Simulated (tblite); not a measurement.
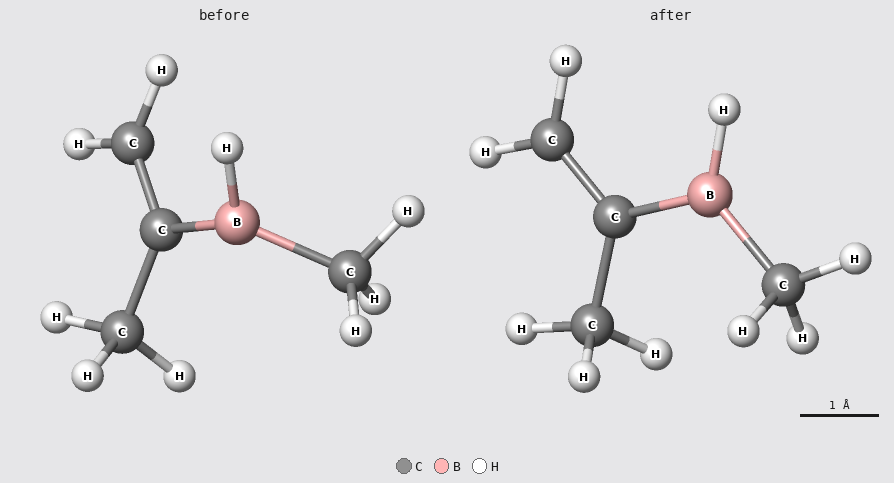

The structure of C4H9B before (left) and after (right) a relaxation, at one scale.

Style: ball-and-stick. Shown at a tilt.

All numbers below come from tblite 0.8.0, GFN2-xTB geometry optimisation, gas phase. 

What changed between the two?

An H atom moves most after the best rigid fit: 1.08 Å. Largest moves by element: H 1.08 Å, B 0.61 Å, C 0.39 Å. Among the contacts that change: C–H 1.126 → 1.087 Å, B–H 1.194 → 1.173 Å, C–C 1.485 → 1.505 Å, C–H 1.107 → 1.089 Å. Bond angles that change, for instance: H–C–H 113.9° → 105.7°, H–C–H 114.4° → 107.6°, C–B–H 114.7° → 120.5°. The energy falls by 8.81 kcal/mol in 118 geometry steps. The run took 0.37 s on 1 thread of Arm Neoverse V2, on a shared host.
